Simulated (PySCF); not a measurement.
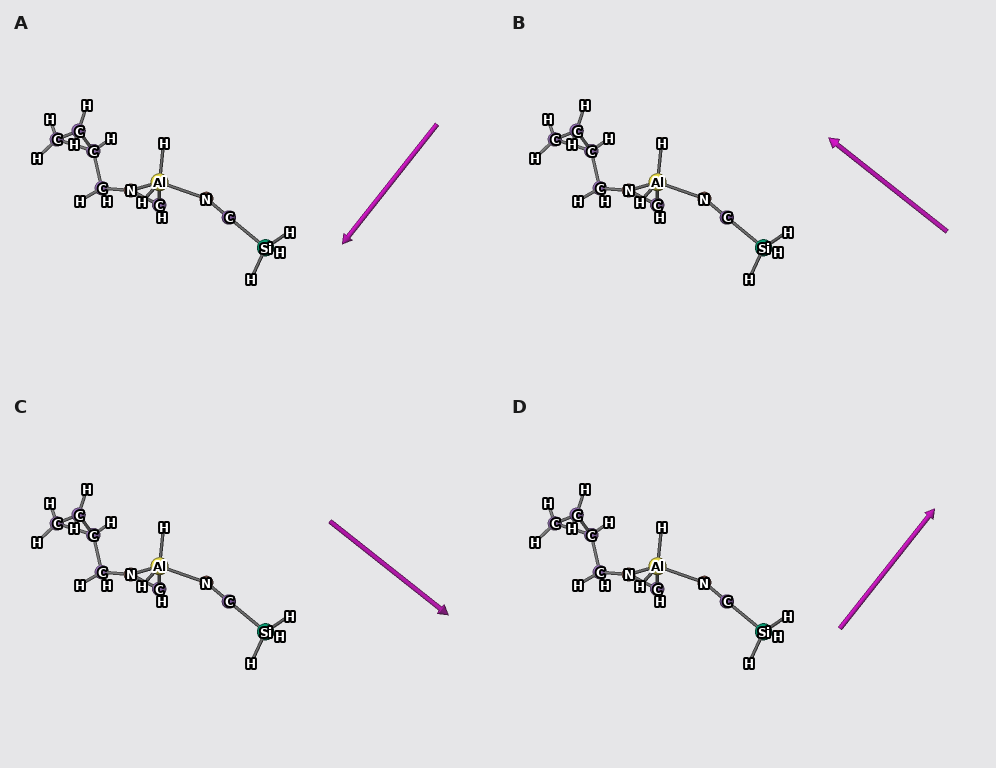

The same molecule four times, each with an arrow. The computed structure is the end point of a GFN2-xTB optimisation. No frequency run is at hand to confirm it as a minimum. Level of theory: PBE0/pcSseg-1, gas phase (PySCF 2.14.0).

Which arrow points along the dipole moment, from the negative to the positive end?

Answer. C. The dipole moment is 6.29 D.

The geometry is semi-empirical. Around Al, Si such bond lengths and angles can be off by a tenth of an ångström or more and by several degrees, and values that hang on the shape move with them.

Cost: the PBE0/pcSseg-1 NMR shielding run behind this (23 atoms in its input) needed 2.7 min on one thread of Arm Neoverse N1, with a peak memory of 1.1 GiB. The host was shared, so the time is rough.
